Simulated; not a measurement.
Molecular dynamics of Si2H6 (part 1 of 4)

System: Si2H6.
Method: RKS PBE/def2-SVP.

It belongs to a series of runs on one base structure; here: dynamics from the start. Figures and captions count atoms from 1; the log counts them from 0 in places.

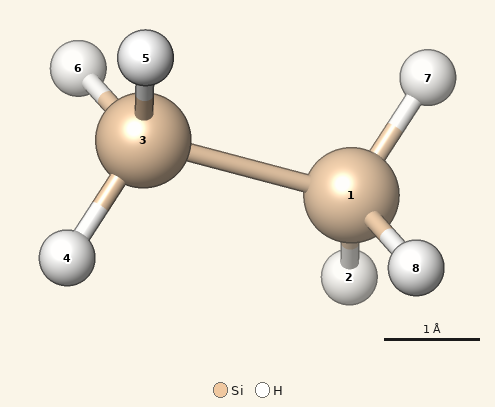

Figure 1. The starting structure (ball-and-stick view, seen at a tilt; atoms are numbered from 1 in the order of the input). Bond lengths as drawn: H–Si 1.51 Å and Si–Si 2.35 Å.

**The input**
```yaml
crystal:
  periodic: [false, false, false]
  atoms:
    - { symbol: Si, position_ang: [-0.062573, -0.000136, 0.023] }
    - { symbol: H, position_ang: [-0.10293, -0.364351, 1.483589] }
    - { symbol: Si, position_ang: [2.156859, 0.000133, -0.762078] }
    - { symbol: H, position_ang: [2.76957, -1.365731, -0.599116] }
    - { symbol: H, position_ang: [2.198051, 0.373247, -2.220393] }
    - { symbol: H, position_ang: [2.984844, 0.992717, 0.010424] }
    - { symbol: H, position_ang: [-0.678193, 1.363379, -0.148397] }
    - { symbol: H, position_ang: [-0.888428, -0.999258, -0.743329] }
basis:
  gaussian: { orbitals: def2-SVP }
hamiltonian:
  xc: pbe
md:
  timestep: 0.5
  n_steps: 500
  ensemble: nvt_langevin
  temperature: 300.0
  initial_velocities: maxwell_boltzmann
  seed: 179337
  friction: 0.01
```

Machine: 1 thread of AMD EPYC (Zen 5), 32 GiB of memory available, shared host.

Launch command:
```bash
dft run input.yaml --threads 1 --pin off --max-ram 2048MiB --backend cpu --events-out ev --progress --plain --runs-dir out
```

**The program's output**
```
Engine: dft, x86_64-unknown-linux-gnu
Functional definition: PBE
  parameter kappa = 0.804
  parameter beta = 0.06672455060314922
  exchange = pbe_x(kappa = kappa, mu = beta*pi^2/3)
  correlation = pbe_c(beta = beta)
740 factors; their error is unknown
mean field evaluation 1: about -15838.0205 eV, gradient 1.4e1 eV
mean field evaluation 2: about -15838.7767 eV, gradient 5.4e0 eV
mean field evaluation 4: about -15838.9111 eV, gradient 8.7e-2 eV
mean field evaluation 8: about -15838.8436 eV, gradient 2.2e-4 eV
mean field -15838.84357036 eV, -582.0667652569 hartree, gradient 3.7e-5 eV, S^2 0.000000; 0 other end points of the search recorded, 0 dependent functions left out
the calculation of the forces begins
reference -15838.84360409 eV, -582.0667664966 hartree; 17, 17 occupied and 49, 49 virtual orbitals, 740 factors
md step     0: t =     0.00 fs  T =   262.5 K  F+E_penalty+E_count = -15838.84357036 eV  E_kin = 0.271446 eV  (19 SCF iters)
these checks for a lower state are left out or cut short: starts, cluster_reference, orbital_swaps, neighbouring_geometries, increment
740 factors; their error is unknown
mean field evaluation 16: about -15838.8388 eV, gradient 3.0e-4 eV
mean field -15838.83878635 eV, -582.0665894480 hartree, gradient 7.8e-6 eV, S^2 0.000000; 0 other end points of the search recorded, 0 dependent functions left out
the calculation of the forces begins
reference -15838.83882006 eV, -582.0665906865 hartree; 17, 17 occupied and 49, 49 virtual orbitals, 740 factors
md step     1: t =     0.50 fs  T =   264.6 K  F+E_penalty+E_count = -15838.83878635 eV  E_kin = 0.273668 eV  (25 SCF iters)
[... from here on the SCF iterations and repeated set-up lines of each step are left out, up to the last step ...]
md step     2: t =     1.00 fs  T =   246.6 K  F+E_penalty+E_count = -15838.82510718 eV  E_kin = 0.254999 eV  (25 SCF iters)
md step     3: t =     1.50 fs  T =   228.6 K  F+E_penalty+E_count = -15838.80463250 eV  E_kin = 0.236385 eV  (25 SCF iters)
md step     4: t =     2.00 fs  T =   229.6 K  F+E_penalty+E_count = -15838.77937118 eV  E_kin = 0.237451 eV  (25 SCF iters)
md step     5: t =     2.50 fs  T =   188.5 K  F+E_penalty+E_count = -15838.75438150 eV  E_kin = 0.194926 eV  (25 SCF iters)
md step     6: t =     3.00 fs  T =   178.4 K  F+E_penalty+E_count = -15838.73583222 eV  E_kin = 0.184461 eV  (25 SCF iters)
md step     7: t =     3.50 fs  T =   175.8 K  F+E_penalty+E_count = -15838.72543223 eV  E_kin = 0.181771 eV  (19 SCF iters)
md step     8: t =     4.00 fs  T =   174.0 K  F+E_penalty+E_count = -15838.72304629 eV  E_kin = 0.179959 eV  (25 SCF iters)
md step     9: t =     4.50 fs  T =   177.7 K  F+E_penalty+E_count = -15838.72853709 eV  E_kin = 0.183776 eV  (25 SCF iters)
md step    10: t =     5.00 fs  T =   193.0 K  F+E_penalty+E_count = -15838.73928961 eV  E_kin = 0.199540 eV  (25 SCF iters)
md step    11: t =     5.50 fs  T =   192.8 K  F+E_penalty+E_count = -15838.74945375 eV  E_kin = 0.199330 eV  (25 SCF iters)
md step    12: t =     6.00 fs  T =   194.1 K  F+E_penalty+E_count = -15838.75462859 eV  E_kin = 0.200672 eV  (25 SCF iters)
md step    13: t =     6.50 fs  T =   193.2 K  F+E_penalty+E_count = -15838.75266762 eV  E_kin = 0.199740 eV  (25 SCF iters)
md step    14: t =     7.00 fs  T =   180.3 K  F+E_penalty+E_count = -15838.74304651 eV  E_kin = 0.186466 eV  (25 SCF iters)
md step    15: t =     7.50 fs  T =   166.0 K  F+E_penalty+E_count = -15838.72642746 eV  E_kin = 0.171626 eV  (22 SCF iters)
md step    16: t =     8.00 fs  T =   149.1 K  F+E_penalty+E_count = -15838.70443123 eV  E_kin = 0.154202 eV  (25 SCF iters)
md step    17: t =     8.50 fs  T =   131.7 K  F+E_penalty+E_count = -15838.67896726 eV  E_kin = 0.136228 eV  (25 SCF iters)
md step    18: t =     9.00 fs  T =   103.4 K  F+E_penalty+E_count = -15838.65307970 eV  E_kin = 0.106880 eV  (25 SCF iters)
md step    19: t =     9.50 fs  T =    85.8 K  F+E_penalty+E_count = -15838.62971494 eV  E_kin = 0.088736 eV  (25 SCF iters)
md step    20: t =    10.00 fs  T =    76.1 K  F+E_penalty+E_count = -15838.60933248 eV  E_kin = 0.078673 eV  (25 SCF iters)
md step    21: t =    10.50 fs  T =    64.3 K  F+E_penalty+E_count = -15838.59356194 eV  E_kin = 0.066508 eV  (19 SCF iters)
md step    22: t =    11.00 fs  T =    53.3 K  F+E_penalty+E_count = -15838.58552193 eV  E_kin = 0.055088 eV  (20 SCF iters)
md step    23: t =    11.50 fs  T =    53.3 K  F+E_penalty+E_count = -15838.58641440 eV  E_kin = 0.055132 eV  (19 SCF iters)
md step    24: t =    12.00 fs  T =    59.5 K  F+E_penalty+E_count = -15838.59610218 eV  E_kin = 0.061510 eV  (20 SCF iters)
md step    25: t =    12.50 fs  T =    81.4 K  F+E_penalty+E_count = -15838.61346917 eV  E_kin = 0.084218 eV  (19 SCF iters)
md step    26: t =    13.00 fs  T =    94.3 K  F+E_penalty+E_count = -15838.63629040 eV  E_kin = 0.097464 eV  (25 SCF iters)
md step    27: t =    13.50 fs  T =   131.6 K  F+E_penalty+E_count = -15838.66306169 eV  E_kin = 0.136117 eV  (25 SCF iters)
md step    28: t =    14.00 fs  T =   160.4 K  F+E_penalty+E_count = -15838.69117402 eV  E_kin = 0.165890 eV  (25 SCF iters)
md step    29: t =    14.50 fs  T =   171.4 K  F+E_penalty+E_count = -15838.71698584 eV  E_kin = 0.177213 eV  (25 SCF iters)
md step    30: t =    15.00 fs  T =   191.1 K  F+E_penalty+E_count = -15838.73810011 eV  E_kin = 0.197650 eV  (25 SCF iters)
md step    31: t =    15.50 fs  T =   206.4 K  F+E_penalty+E_count = -15838.75284467 eV  E_kin = 0.213425 eV  (25 SCF iters)
md step    32: t =    16.00 fs  T =   232.8 K  F+E_penalty+E_count = -15838.75974703 eV  E_kin = 0.240688 eV  (25 SCF iters)
md step    33: t =    16.50 fs  T =   239.5 K  F+E_penalty+E_count = -15838.75718846 eV  E_kin = 0.247635 eV  (25 SCF iters)
md step    34: t =    17.00 fs  T =   254.1 K  F+E_penalty+E_count = -15838.74596276 eV  E_kin = 0.262710 eV  (22 SCF iters)
md step    35: t =    17.50 fs  T =   211.7 K  F+E_penalty+E_count = -15838.72879692 eV  E_kin = 0.218949 eV  (25 SCF iters)
md step    36: t =    18.00 fs  T =   188.5 K  F+E_penalty+E_count = -15838.71063516 eV  E_kin = 0.194955 eV  (25 SCF iters)
md step    37: t =    18.50 fs  T =   171.5 K  F+E_penalty+E_count = -15838.69571193 eV  E_kin = 0.177293 eV  (25 SCF iters)
md step    38: t =    19.00 fs  T =   167.4 K  F+E_penalty+E_count = -15838.68834283 eV  E_kin = 0.173108 eV  (25 SCF iters)
md step    39: t =    19.50 fs  T =   179.1 K  F+E_penalty+E_count = -15838.69123496 eV  E_kin = 0.185239 eV  (25 SCF iters)
md step    40: t =    20.00 fs  T =   185.4 K  F+E_penalty+E_count = -15838.70258638 eV  E_kin = 0.191697 eV  (25 SCF iters)
md step    41: t =    20.50 fs  T =   195.6 K  F+E_penalty+E_count = -15838.71959739 eV  E_kin = 0.202273 eV  (25 SCF iters)
md step    42: t =    21.00 fs  T =   207.6 K  F+E_penalty+E_count = -15838.73955243 eV  E_kin = 0.214631 eV  (25 SCF iters)
md step    43: t =    21.50 fs  T =   228.2 K  F+E_penalty+E_count = -15838.75831981 eV  E_kin = 0.236001 eV  (25 SCF iters)
md step    44: t =    22.00 fs  T =   239.8 K  F+E_penalty+E_count = -15838.77058103 eV  E_kin = 0.248024 eV  (25 SCF iters)
md step    45: t =    22.50 fs  T =   243.2 K  F+E_penalty+E_count = -15838.77359948 eV  E_kin = 0.251495 eV  (25 SCF iters)
md step    46: t =    23.00 fs  T =   226.1 K  F+E_penalty+E_count = -15838.76758725 eV  E_kin = 0.233848 eV  (26 SCF iters)
md step    47: t =    23.50 fs  T =   227.9 K  F+E_penalty+E_count = -15838.75415603 eV  E_kin = 0.235683 eV  (26 SCF iters)
md step    48: t =    24.00 fs  T =   209.0 K  F+E_penalty+E_count = -15838.73504736 eV  E_kin = 0.216174 eV  (26 SCF iters)
md step    49: t =    24.50 fs  T =   186.7 K  F+E_penalty+E_count = -15838.71251385 eV  E_kin = 0.193044 eV  (26 SCF iters)
md step    50: t =    25.00 fs  T =   162.3 K  F+E_penalty+E_count = -15838.68984106 eV  E_kin = 0.167835 eV  (26 SCF iters)
md step    51: t =    25.50 fs  T =   148.8 K  F+E_penalty+E_count = -15838.66996770 eV  E_kin = 0.153856 eV  (26 SCF iters)
md step    52: t =    26.00 fs  T =   153.9 K  F+E_penalty+E_count = -15838.65474477 eV  E_kin = 0.159123 eV  (23 SCF iters)
md step    53: t =    26.50 fs  T =   165.1 K  F+E_penalty+E_count = -15838.64488983 eV  E_kin = 0.170700 eV  (26 SCF iters)
md step    54: t =    27.00 fs  T =   162.7 K  F+E_penalty+E_count = -15838.64217272 eV  E_kin = 0.168275 eV  (26 SCF iters)
md step    55: t =    27.50 fs  T =   181.9 K  F+E_penalty+E_count = -15838.64711207 eV  E_kin = 0.188064 eV  (26 SCF iters)
md step    56: t =    28.00 fs  T =   194.4 K  F+E_penalty+E_count = -15838.65799360 eV  E_kin = 0.201010 eV  (26 SCF iters)
md step    57: t =    28.50 fs  T =   209.3 K  F+E_penalty+E_count = -15838.67179001 eV  E_kin = 0.216475 eV  (26 SCF iters)
md step    58: t =    29.00 fs  T =   230.5 K  F+E_penalty+E_count = -15838.68631250 eV  E_kin = 0.238318 eV  (26 SCF iters)
md step    59: t =    29.50 fs  T =   248.3 K  F+E_penalty+E_count = -15838.69934651 eV  E_kin = 0.256774 eV  (26 SCF iters)
md step    60: t =    30.00 fs  T =   254.9 K  F+E_penalty+E_count = -15838.70737261 eV  E_kin = 0.263582 eV  (26 SCF iters)
md step    61: t =    30.50 fs  T =   247.8 K  F+E_penalty+E_count = -15838.70881479 eV  E_kin = 0.256205 eV  (25 SCF iters)
md step    62: t =    31.00 fs  T =   227.8 K  F+E_penalty+E_count = -15838.70412012 eV  E_kin = 0.235517 eV  (25 SCF iters)
md step    63: t =    31.50 fs  T =   213.0 K  F+E_penalty+E_count = -15838.69444981 eV  E_kin = 0.220216 eV  (25 SCF iters)
md step    64: t =    32.00 fs  T =   198.9 K  F+E_penalty+E_count = -15838.68144943 eV  E_kin = 0.205671 eV  (25 SCF iters)
md step    65: t =    32.50 fs  T =   188.4 K  F+E_penalty+E_count = -15838.66860690 eV  E_kin = 0.194845 eV  (25 SCF iters)
md step    66: t =    33.00 fs  T =   182.6 K  F+E_penalty+E_count = -15838.65814392 eV  E_kin = 0.188844 eV  (25 SCF iters)
md step    67: t =    33.50 fs  T =   181.3 K  F+E_penalty+E_count = -15838.65213210 eV  E_kin = 0.187498 eV  (25 SCF iters)
md step    68: t =    34.00 fs  T =   188.7 K  F+E_penalty+E_count = -15838.65090225 eV  E_kin = 0.195113 eV  (25 SCF iters)
md step    69: t =    34.50 fs  T =   192.8 K  F+E_penalty+E_count = -15838.65377296 eV  E_kin = 0.199370 eV  (25 SCF iters)
md step    70: t =    35.00 fs  T =   197.3 K  F+E_penalty+E_count = -15838.66033271 eV  E_kin = 0.204048 eV  (25 SCF iters)
md step    71: t =    35.50 fs  T =   217.9 K  F+E_penalty+E_count = -15838.66896236 eV  E_kin = 0.225327 eV  (22 SCF iters)
md step    72: t =    36.00 fs  T =   244.9 K  F+E_penalty+E_count = -15838.67612946 eV  E_kin = 0.253271 eV  (26 SCF iters)
md step    73: t =    36.50 fs  T =   245.5 K  F+E_penalty+E_count = -15838.67962674 eV  E_kin = 0.253857 eV  (25 SCF iters)
md step    74: t =    37.00 fs  T =   231.6 K  F+E_penalty+E_count = -15838.67951205 eV  E_kin = 0.239519 eV  (25 SCF iters)
md step    75: t =    37.50 fs  T =   230.4 K  F+E_penalty+E_count = -15838.67648451 eV  E_kin = 0.238220 eV  (25 SCF iters)
md step    76: t =    38.00 fs  T =   233.0 K  F+E_penalty+E_count = -15838.67053839 eV  E_kin = 0.240979 eV  (25 SCF iters)
md step    77: t =    38.50 fs  T =   225.3 K  F+E_penalty+E_count = -15838.66120011 eV  E_kin = 0.232998 eV  (25 SCF iters)
md step    78: t =    39.00 fs  T =   218.5 K  F+E_penalty+E_count = -15838.64915348 eV  E_kin = 0.225908 eV  (25 SCF iters)
md step    79: t =    39.50 fs  T =   214.6 K  F+E_penalty+E_count = -15838.63595429 eV  E_kin = 0.221892 eV  (25 SCF iters)
md step    80: t =    40.00 fs  T =   191.1 K  F+E_penalty+E_count = -15838.62367764 eV  E_kin = 0.197654 eV  (25 SCF iters)
md step    81: t =    40.50 fs  T =   195.9 K  F+E_penalty+E_count = -15838.61182333 eV  E_kin = 0.202623 eV  (25 SCF iters)
md step    82: t =    41.00 fs  T =   180.7 K  F+E_penalty+E_count = -15838.60076533 eV  E_kin = 0.186908 eV  (25 SCF iters)
md step    83: t =    41.50 fs  T =   191.9 K  F+E_penalty+E_count = -15838.59347839 eV  E_kin = 0.198416 eV  (25 SCF iters)
md step    84: t =    42.00 fs  T =   195.1 K  F+E_penalty+E_count = -15838.58949536 eV  E_kin = 0.201783 eV  (26 SCF iters)
md step    85: t =    42.50 fs  T =   195.4 K  F+E_penalty+E_count = -15838.58878633 eV  E_kin = 0.202092 eV  (26 SCF iters)
md step    86: t =    43.00 fs  T =   213.0 K  F+E_penalty+E_count = -15838.59194610 eV  E_kin = 0.220210 eV  (26 SCF iters)
md step    87: t =    43.50 fs  T =   224.7 K  F+E_penalty+E_count = -15838.59824477 eV  E_kin = 0.232376 eV  (26 SCF iters)
md step    88: t =    44.00 fs  T =   247.9 K  F+E_penalty+E_count = -15838.60691570 eV  E_kin = 0.256324 eV  (26 SCF iters)
md step    89: t =    44.50 fs  T =   256.1 K  F+E_penalty+E_count = -15838.61840814 eV  E_kin = 0.264821 eV  (23 SCF iters)
md step    90: t =    45.00 fs  T =   296.9 K  F+E_penalty+E_count = -15838.63306962 eV  E_kin = 0.306970 eV  (26 SCF iters)
md step    91: t =    45.50 fs  T =   308.2 K  F+E_penalty+E_count = -15838.64783359 eV  E_kin = 0.318730 eV  (26 SCF iters)
md step    92: t =    46.00 fs  T =   317.2 K  F+E_penalty+E_count = -15838.65957396 eV  E_kin = 0.327964 eV  (26 SCF iters)
md step    93: t =    46.50 fs  T =   340.7 K  F+E_penalty+E_count = -15838.66559053 eV  E_kin = 0.352324 eV  (25 SCF iters)
md step    94: t =    47.00 fs  T =   353.8 K  F+E_penalty+E_count = -15838.66500869 eV  E_kin = 0.365818 eV  (25 SCF iters)
md step    95: t =    47.50 fs  T =   347.0 K  F+E_penalty+E_count = -15838.65854145 eV  E_kin = 0.358867 eV  (25 SCF iters)
md step    96: t =    48.00 fs  T =   336.4 K  F+E_penalty+E_count = -15838.64861468 eV  E_kin = 0.347897 eV  (25 SCF iters)
md step    97: t =    48.50 fs  T =   315.6 K  F+E_penalty+E_count = -15838.63729262 eV  E_kin = 0.326371 eV  (25 SCF iters)
md step    98: t =    49.00 fs  T =   315.7 K  F+E_penalty+E_count = -15838.62729053 eV  E_kin = 0.326465 eV  (25 SCF iters)
md step    99: t =    49.50 fs  T =   295.6 K  F+E_penalty+E_count = -15838.62290740 eV  E_kin = 0.305707 eV  (26 SCF iters)
md step   100: t =    50.00 fs  T =   310.0 K  F+E_penalty+E_count = -15838.62618117 eV  E_kin = 0.320583 eV  (26 SCF iters)
md step   101: t =    50.50 fs  T =   331.2 K  F+E_penalty+E_count = -15838.63362299 eV  E_kin = 0.342484 eV  (26 SCF iters)
md step   102: t =    51.00 fs  T =   332.8 K  F+E_penalty+E_count = -15838.64197900 eV  E_kin = 0.344093 eV  (26 SCF iters)
md step   103: t =    51.50 fs  T =   356.9 K  F+E_penalty+E_count = -15838.64986741 eV  E_kin = 0.369087 eV  (25 SCF iters)
md step   104: t =    52.00 fs  T =   368.8 K  F+E_penalty+E_count = -15838.65569463 eV  E_kin = 0.381359 eV  (25 SCF iters)
md step   105: t =    52.50 fs  T =   370.9 K  F+E_penalty+E_count = -15838.65856528 eV  E_kin = 0.383513 eV  (25 SCF iters)
md step   106: t =    53.00 fs  T =   363.7 K  F+E_penalty+E_count = -15838.65886190 eV  E_kin = 0.376101 eV  (25 SCF iters)
md step   107: t =    53.50 fs  T =   353.9 K  F+E_penalty+E_count = -15838.65668810 eV  E_kin = 0.365970 eV  (25 SCF iters)
md step   108: t =    54.00 fs  T =   326.8 K  F+E_penalty+E_count = -15838.65307604 eV  E_kin = 0.337893 eV  (22 SCF iters)
md step   109: t =    54.50 fs  T =   315.9 K  F+E_penalty+E_count = -15838.64889482 eV  E_kin = 0.326697 eV  (26 SCF iters)
md step   110: t =    55.00 fs  T =   320.7 K  F+E_penalty+E_count = -15838.64358530 eV  E_kin = 0.331632 eV  (26 SCF iters)
md step   111: t =    55.50 fs  T =   306.9 K  F+E_penalty+E_count = -15838.63545567 eV  E_kin = 0.317346 eV  (26 SCF iters)
md step   112: t =    56.00 fs  T =   286.0 K  F+E_penalty+E_count = -15838.62592384 eV  E_kin = 0.295715 eV  (26 SCF iters)
md step   113: t =    56.50 fs  T =   286.0 K  F+E_penalty+E_count = -15838.61650341 eV  E_kin = 0.295792 eV  (26 SCF iters)
md step   114: t =    57.00 fs  T =   266.7 K  F+E_penalty+E_count = -15838.60629801 eV  E_kin = 0.275819 eV  (26 SCF iters)
md step   115: t =    57.50 fs  T =   261.5 K  F+E_penalty+E_count = -15838.59481073 eV  E_kin = 0.270368 eV  (26 SCF iters)
md step   116: t =    58.00 fs  T =   242.3 K  F+E_penalty+E_count = -15838.58484471 eV  E_kin = 0.250529 eV  (26 SCF iters)
md step   117: t =    58.50 fs  T =   220.1 K  F+E_penalty+E_count = -15838.57908074 eV  E_kin = 0.227567 eV  (26 SCF iters)
md step   118: t =    59.00 fs  T =   201.1 K  F+E_penalty+E_count = -15838.57640141 eV  E_kin = 0.207938 eV  (26 SCF iters)
md step   119: t =    59.50 fs  T =   203.9 K  F+E_penalty+E_count = -15838.57473351 eV  E_kin = 0.210814 eV  (26 SCF iters)
md step   120: t =    60.00 fs  T =   192.0 K  F+E_penalty+E_count = -15838.57324388 eV  E_kin = 0.198505 eV  (26 SCF iters)
md step   121: t =    60.50 fs  T =   195.0 K  F+E_penalty+E_count = -15838.57225056 eV  E_kin = 0.201696 eV  (26 SCF iters)
md step   122: t =    61.00 fs  T =   189.1 K  F+E_penalty+E_count = -15838.57039749 eV  E_kin = 0.195559 eV  (26 SCF iters)
md step   123: t =    61.50 fs  T =   172.6 K  F+E_penalty+E_count = -15838.56775093 eV  E_kin = 0.178460 eV  (26 SCF iters)
md step   124: t =    62.00 fs  T =   171.5 K  F+E_penalty+E_count = -15838.56405468 eV  E_kin = 0.177332 eV  (26 SCF iters)
md step   125: t =    62.50 fs  T =   182.8 K  F+E_penalty+E_count = -15838.55854359 eV  E_kin = 0.189052 eV  (22 SCF iters)
md step   126: t =    63.00 fs  T =   168.9 K  F+E_penalty+E_count = -15838.55075809 eV  E_kin = 0.174663 eV  (26 SCF iters)
md step   127: t =    63.50 fs  T =   148.7 K  F+E_penalty+E_count = -15838.54292585 eV  E_kin = 0.153811 eV  (25 SCF iters)
md step   128: t =    64.00 fs  T =   146.9 K  F+E_penalty+E_count = -15838.53803061 eV  E_kin = 0.151881 eV  (25 SCF iters)
md step   129: t =    64.50 fs  T =   133.0 K  F+E_penalty+E_count = -15838.53571566 eV  E_kin = 0.137548 eV  (25 SCF iters)
md step   130: t =    65.00 fs  T =   127.9 K  F+E_penalty+E_count = -15838.53700919 eV  E_kin = 0.132223 eV  (25 SCF iters)
md step   131: t =    65.50 fs  T =   135.8 K  F+E_penalty+E_count = -15838.54254303 eV  E_kin = 0.140462 eV  (25 SCF iters)
md step   132: t =    66.00 fs  T =   141.8 K  F+E_penalty+E_count = -15838.55081392 eV  E_kin = 0.146606 eV  (25 SCF iters)
md step   133: t =    66.50 fs  T =   153.9 K  F+E_penalty+E_count = -15838.56032199 eV  E_kin = 0.159171 eV  (25 SCF iters)
md step   134: t =    67.00 fs  T =   171.9 K  F+E_penalty+E_count = -15838.57077927 eV  E_kin = 0.177767 eV  (25 SCF iters)
md step   135: t =    67.50 fs  T =   205.1 K  F+E_penalty+E_count = -15838.58333208 eV  E_kin = 0.212101 eV  (25 SCF iters)
md step   136: t =    68.00 fs  T =   235.1 K  F+E_penalty+E_count = -15838.59720220 eV  E_kin = 0.243161 eV  (25 SCF iters)
md step   137: t =    68.50 fs  T =   235.3 K  F+E_penalty+E_count = -15838.61184974 eV  E_kin = 0.243285 eV  (25 SCF iters)
md step   138: t =    69.00 fs  T =   247.3 K  F+E_penalty+E_count = -15838.62690287 eV  E_kin = 0.255689 eV  (25 SCF iters)
md step   139: t =    69.50 fs  T =   253.2 K  F+E_penalty+E_count = -15838.64053048 eV  E_kin = 0.261779 eV  (26 SCF iters)
md step   140: t =    70.00 fs  T =   281.5 K  F+E_penalty+E_count = -15838.65303532 eV  E_kin = 0.291111 eV  (26 SCF iters)
md step   141: t =    70.50 fs  T =   304.3 K  F+E_penalty+E_count = -15838.66527453 eV  E_kin = 0.314649 eV  (26 SCF iters)
md step   142: t =    71.00 fs  T =   313.6 K  F+E_penalty+E_count = -15838.67627977 eV  E_kin = 0.324254 eV  (26 SCF iters)
md step   143: t =    71.50 fs  T =   318.5 K  F+E_penalty+E_count = -15838.68506351 eV  E_kin = 0.329399 eV  (22 SCF iters)
md step   144: t =    72.00 fs  T =   353.0 K  F+E_penalty+E_count = -15838.68984268 eV  E_kin = 0.365021 eV  (26 SCF iters)
md step   145: t =    72.50 fs  T =   359.2 K  F+E_penalty+E_count = -15838.69109781 eV  E_kin = 0.371482 eV  (26 SCF iters)
md step   146: t =    73.00 fs  T =   350.9 K  F+E_penalty+E_count = -15838.69088873 eV  E_kin = 0.362864 eV  (26 SCF iters)
md step   147: t =    73.50 fs  T =   326.6 K  F+E_penalty+E_count = -15838.69017962 eV  E_kin = 0.337684 eV  (26 SCF iters)
md step   148: t =    74.00 fs  T =   326.6 K  F+E_penalty+E_count = -15838.68980305 eV  E_kin = 0.337707 eV  (26 SCF iters)
md step   149: t =    74.50 fs  T =   326.8 K  F+E_penalty+E_count = -15838.69047945 eV  E_kin = 0.337888 eV  (26 SCF iters)
md step   150: t =    75.00 fs  T =   338.9 K  F+E_penalty+E_count = -15838.69276725 eV  E_kin = 0.350414 eV  (26 SCF iters)
md step   151: t =    75.50 fs  T =   334.2 K  F+E_penalty+E_count = -15838.69729022 eV  E_kin = 0.345641 eV  (26 SCF iters)
```

The PBE/def2-SVP dynamics run behind this (8 atoms in its input) took 4.2 min (wall time) on one thread of AMD EPYC 9R45 (Zen 5). The machine was shared, and the program was a development build.
